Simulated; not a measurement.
**Nudged elastic band, with input and output: C2H8OSSi (part 2 of 2)**

Continued. System: C2H8OSSi. Method: UKS PBE-D4/6-31G*. It belongs to a series of runs on one base structure; here: band between the two ends.

Geometry of the input (Å):
```
C  -0.6938  -0.7269  1.6364
O  0.5366  -0.2915  1.0566
C  0.8678  -0.9710  -0.1185
S  -0.2234  -0.5806  -1.5985
Si -0.0613  1.5670  -1.4912
H  -0.6634  -1.8121  1.8609
H  -1.5481  -0.5229  0.9640
H  -0.8122  -0.1609  2.5718
H  1.8996  -0.6797  -0.3644
H  0.7982  -2.0716  -0.0066
H  -0.8902  2.1709  -0.3970
H  1.3721  1.9650  -1.2913
H  -0.5613  2.0796  -2.8076
```

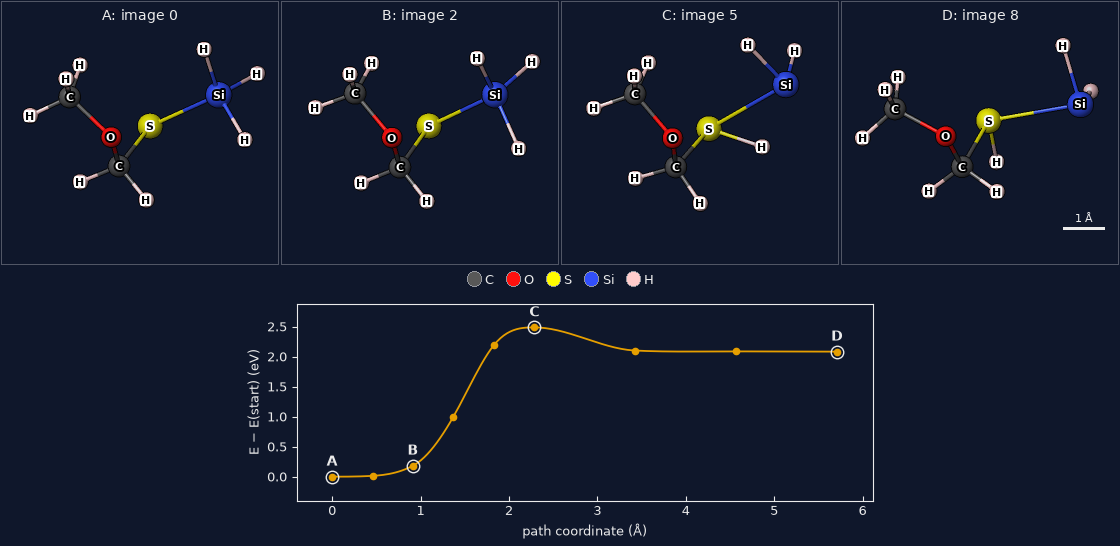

Fig. 1: Images of the last band (counted from 0; ball-and-stick, seen at a tilt) above the energy along the path; the line is a cubic interpolation that uses the forces. The highest image is number 5, 2.487 eV above the start and 0.404 eV above the end (the climbing image); the end lies 2.083 eV above the start. The path is 5.71 Å long. The band converged in 27 iterations.

```
Total energy: -22947.14005627 eV, -843.2918429376 hartree
Atom 0 at    -0.721468    -0.619857     1.492752 Å, force     0.001337    -0.001151     0.001694 eV/Å
Atom 1 at     0.594873    -0.233693     1.092638 Å, force    -0.001778     0.000075    -0.000532 eV/Å
Atom 2 at     1.040420    -0.896312    -0.040184 Å, force     0.000774    -0.001061     0.000868 eV/Å
Atom 3 at     0.148836    -0.411126    -1.639218 Å, force     0.002689     0.002195    -0.000448 eV/Å
Atom 4 at     0.020029     2.109957    -1.215731 Å, force    -0.000040     0.002964     0.000117 eV/Å
Atom 5 at    -0.775711    -1.711490     1.677640 Å, force    -0.000701     0.000158     0.000124 eV/Å
Atom 6 at    -1.467155    -0.338384     0.724698 Å, force     0.000620     0.000831    -0.000550 eV/Å
Atom 7 at    -0.933747    -0.075443     2.423710 Å, force    -0.000266     0.000210    -0.000553 eV/Å
Atom 8 at     2.105696    -0.651978    -0.163600 Å, force    -0.000744     0.000647     0.000259 eV/Å
Atom 9 at     0.898326    -1.994142     0.015750 Å, force     0.000222    -0.000691    -0.000304 eV/Å
Atom 10 at    -1.033474     1.973250    -0.118298 Å, force     0.000174    -0.000496     0.000322 eV/Å
Atom 11 at     1.076945     0.703644    -1.823545 Å, force    -0.001451    -0.003481    -0.001162 eV/Å
Atom 12 at    -0.933072     2.110775    -2.411813 Å, force    -0.000836    -0.000199     0.000166 eV/Å
Dipole moment:    -0.017790    -0.533038     0.284700 e Å
this run last wrote the band of iteration 27 to [file]; this run last wrote the band within `neb.f_tol` of iteration 13 to [file]
```

**The last band as extended XYZ (Å, eV, eV/Å)**
```
13
Properties=species:S:1:pos:R:3:forces:R:3 image=0 energy=-22949.62669
C    -0.6938   -0.7269    1.6364   -0.0043   0.0099   0.0008
O     0.5366   -0.2915    1.0566    0.0113  -0.0083  -0.0069
C     0.8678   -0.9710   -0.1185   -0.0033   0.0124  -0.0026
S    -0.2234   -0.5806   -1.5985    0.0001  -0.0071   0.0024
Si   -0.0613    1.5670   -1.4912    0.0011   0.0070   0.0066
H    -0.6634   -1.8121    1.8609   -0.0044  -0.0037   0.0018
H    -1.5481   -0.5229    0.9640   -0.0021  -0.0043   0.0028
H    -0.8122   -0.1609    2.5718   -0.0034  -0.0009   0.0010
H     1.8996   -0.6797   -0.3644    0.0087  -0.0004  -0.0025
H     0.7982   -2.0716   -0.0066   -0.0035   0.0030  -0.0017
H    -0.8902    2.1709   -0.3970   -0.0007  -0.0015  -0.0026
H     1.3721    1.9650   -1.2913   -0.0009  -0.0008  -0.0018
H    -0.5613    2.0796   -2.8076    0.0015  -0.0052   0.0027
13
Properties=species:S:1:pos:R:3:forces:R:3 image=1 energy=-22949.61278
C    -0.7236   -0.6705    1.5703    0.0032  -0.0057   0.0131
O     0.5516   -0.2806    1.0577   -0.0019  -0.0064  -0.0027
C     0.9186   -0.9746   -0.0994   -0.0099  -0.0098  -0.0033
S    -0.1685   -0.6340   -1.5950    0.0005   0.0052  -0.0055
Si   -0.0718    1.5139   -1.4445    0.0073   0.0048  -0.0117
H    -0.7536   -1.7595    1.7751    0.0053  -0.0064   0.0175
H    -1.5322   -0.4208    0.8584   -0.0061  -0.0102   0.0206
H    -0.8662   -0.1122    2.5067    0.0139  -0.0033   0.0116
H     1.9476   -0.6609   -0.3326   -0.0090  -0.0147  -0.0080
H     0.8749   -2.0739    0.0337   -0.0150  -0.0103  -0.0034
H    -0.7737    2.0533   -0.2344   -0.0069   0.0065  -0.0223
H     1.3678    1.9347   -1.4145   -0.0008   0.0654   0.0230
H    -0.7504    2.0505   -2.6667    0.0194  -0.0151  -0.0287
13
Properties=species:S:1:pos:R:3:forces:R:3 image=2 energy=-22949.44337
C    -0.7282   -0.6363    1.5216   -0.0115  -0.0130   0.0435
O     0.5671   -0.2395    1.0689   -0.0286  -0.0236  -0.0316
C     0.9663   -0.9257   -0.0853   -0.0763  -0.0652  -0.0201
S    -0.1720   -0.6652   -1.5659   -0.1666  -0.1602   0.0264
Si   -0.1207    1.4843   -1.3960   -0.0095  -0.2637  -0.1131
H    -0.7658   -1.7283    1.7046   -0.0038  -0.0140   0.0514
H    -1.4979   -0.3814    0.7699   -0.0424  -0.0224   0.0742
H    -0.9193   -0.0889    2.4549    0.0370  -0.0007   0.0414
H     1.9929   -0.5808   -0.2993   -0.1327   0.0226  -0.1546
H     0.9572   -2.0240    0.0533    0.0205  -0.0585   0.0417
H    -0.7515    2.0183   -0.1362    0.2258  -0.0038  -0.0895
H     1.3565    1.6283   -1.5369    0.1189   0.6859   0.2242
H    -0.8640    2.1044   -2.5388    0.0693  -0.0834  -0.0938
13
Properties=species:S:1:pos:R:3:forces:R:3 image=3 energy=-22948.62624
C    -0.7209   -0.6249    1.5038   -0.0143   0.0016   0.0472
O     0.5847   -0.2266    1.0842   -0.0354  -0.0046  -0.0425
C     1.0029   -0.8966   -0.0772   -0.1459  -0.0555  -0.0945
S    -0.0936   -0.5857   -1.5786   -0.7109  -0.5189   0.1797
Si   -0.1159    1.6143   -1.3413   -0.4124  -1.4269  -0.3299
H    -0.7636   -1.7176    1.6835   -0.0054  -0.0021   0.0287
H    -1.4751   -0.3660    0.7370   -0.0338  -0.0395   0.0609
H    -0.9310   -0.0826    2.4362    0.0253   0.0054   0.0475
H     2.0573   -0.5968   -0.2261   -0.1908   0.1020  -0.2323
H     0.9421   -1.9968    0.0325    0.0690  -0.0506   0.0547
H    -0.8606    2.0220   -0.0918    0.5752   0.1765  -0.0166
H     1.2950    1.2779   -1.6552    0.7251   1.6977   0.4690
H    -0.9008    2.1446   -2.4923    0.1544   0.1149  -0.1719
13
Properties=species:S:1:pos:R:3:forces:R:3 image=4 energy=-22947.43627
C    -0.7245   -0.6272    1.4924   -0.0019   0.0036   0.0190
O     0.5873   -0.2317    1.0917   -0.0212   0.0105  -0.0077
C     1.0245   -0.8910   -0.0617   -0.0840  -0.0068  -0.0950
S     0.0283   -0.4919   -1.6108   -0.5204  -0.3488   0.1157
Si   -0.0361    1.8593   -1.2795   -0.1950  -1.0236  -0.2828
H    -0.7733   -1.7202    1.6711   -0.0061   0.0054   0.0071
H    -1.4722   -0.3562    0.7221   -0.0164  -0.0271   0.0166
H    -0.9410   -0.0883    2.4257    0.0071   0.0014   0.0236
H     2.0874   -0.6216   -0.1841   -0.0920   0.0703  -0.1066
H     0.9227   -1.9921    0.0184    0.0510  -0.0139   0.0206
H    -0.9497    1.9962   -0.0843    0.3821   0.1154   0.1290
H     1.1804    0.9926   -1.7282    0.4045   1.1147   0.3576
H    -0.9131    2.1373   -2.4580    0.0924   0.0990  -0.1968
13
Properties=species:S:1:pos:R:3:forces:R:3 image=5 energy=-22947.14002
C    -0.7215   -0.6199    1.4928    0.0013  -0.0012   0.0017
O     0.5949   -0.2337    1.0926   -0.0018   0.0001  -0.0005
C     1.0404   -0.8963   -0.0402    0.0008  -0.0011   0.0009
S     0.1488   -0.4111   -1.6392    0.0027   0.0022  -0.0004
Si    0.0200    2.1100   -1.2157    0.0000   0.0030   0.0001
H    -0.7757   -1.7115    1.6776   -0.0007   0.0002   0.0001
H    -1.4672   -0.3384    0.7247    0.0006   0.0008  -0.0006
H    -0.9337   -0.0754    2.4237   -0.0003   0.0002  -0.0006
H     2.1057   -0.6520   -0.1636   -0.0007   0.0006   0.0003
H     0.8983   -1.9941    0.0158    0.0002  -0.0007  -0.0003
H    -1.0335    1.9732   -0.1183    0.0002  -0.0005   0.0003
H     1.0769    0.7036   -1.8235   -0.0015  -0.0035  -0.0012
H    -0.9331    2.1108   -2.4118   -0.0008  -0.0002   0.0002
13
Properties=species:S:1:pos:R:3:forces:R:3 image=6 energy=-22947.52591
C    -0.7029   -0.6292    1.5593    0.0080  -0.0005   0.0040
O     0.6198   -0.2440    1.1671   -0.0011   0.0009   0.0180
C     1.0402   -0.8228   -0.0049   -0.0024   0.0085  -0.0033
S     0.0844   -0.1164   -1.5342    0.0036   0.0296   0.0116
Si   -0.0014    2.2309   -0.9984   -0.0047   0.0140   0.0206
H    -0.7871   -1.7302    1.6447   -0.0001  -0.0063  -0.0041
H    -1.4542   -0.2490    0.8409   -0.0008   0.0049   0.0082
H    -0.8798   -0.1620    2.5378    0.0001  -0.0090   0.0064
H     2.0992   -0.5679   -0.1508    0.0009   0.0106   0.0029
H     0.8688   -1.9163   -0.0452    0.0025   0.0084  -0.0051
H    -1.3406    1.9179   -0.2916   -0.0331  -0.0081  -0.0156
H     1.1820   -0.0595   -2.3329    0.0096  -0.0731  -0.0477
H    -0.7078    2.3139   -2.3770    0.0175   0.0201   0.0041
13
Properties=species:S:1:pos:R:3:forces:R:3 image=7 energy=-22947.53982
C    -0.7159   -0.8231    1.6589    0.0008   0.0100   0.0071
O     0.5339   -0.2538    1.2558   -0.0064   0.0004   0.0065
C     0.9854   -0.7007    0.0360   -0.0132  -0.0007  -0.0213
S    -0.1145   -0.0300   -1.3956    0.0284  -0.0274  -0.0208
Si    0.2364    2.3277   -1.1791   -0.0002   0.0012  -0.0026
H    -0.6820   -1.9297    1.6257    0.0063  -0.0052  -0.0053
H    -1.5434   -0.4635    1.0183   -0.0047  -0.0021   0.0014
H    -0.8878   -0.4873    2.6911    0.0038   0.0013   0.0010
H     1.9903   -0.2832   -0.1256   -0.0045   0.0034   0.0042
H     0.9631   -1.8044   -0.0673    0.0046  -0.0019   0.0025
H    -1.1665    2.3664   -0.5342    0.0026   0.0038   0.0007
H     0.7907   -0.3369   -2.3660   -0.0203   0.0125   0.0248
H    -0.3692    2.3836   -2.6034    0.0029   0.0047   0.0017
13
Properties=species:S:1:pos:R:3:forces:R:3 image=8 energy=-22947.54394
C    -0.7030   -1.0378    1.7549   -0.0074   0.0051  -0.0003
O     0.4184   -0.2476    1.3459   -0.0026  -0.0086  -0.0002
C     0.8988   -0.5611    0.0938   -0.0001   0.0121  -0.0028
S    -0.2695    0.1163   -1.2693   -0.0045   0.0012   0.0047
Si    0.4545    2.3935   -1.4497   -0.0008   0.0020  -0.0010
H    -0.4647   -2.1192    1.7101    0.0008   0.0070  -0.0011
H    -1.5902   -0.8356    1.1253    0.0095  -0.0041   0.0082
H    -0.9186   -0.7492    2.7934   -0.0007  -0.0039  -0.0058
H     1.8565   -0.0360   -0.0459   -0.0016  -0.0038  -0.0012
H     0.9808   -1.6519   -0.0893    0.0008  -0.0019   0.0012
H    -0.8834    2.7943   -0.7973    0.0031  -0.0027  -0.0039
H     0.4248   -0.4384   -2.2993    0.0028   0.0001  -0.0028
H    -0.1840    2.3378   -2.8579    0.0009  -0.0025   0.0051
```

**Key numbers**

- outcome: converged
- highest image above the start: 2.487 eV
- highest image above the end: 0.404 eV
- wall time: 5.7 min (CPU time 11 min)
- peak memory: 0.23 GiB

Whether the highest image is a saddle point, and of what order, was not checked.

Hardware: 2 threads of Intel Xeon Gold 6455B (Sapphire Rapids). The host was shared with other jobs. The program was a development build.
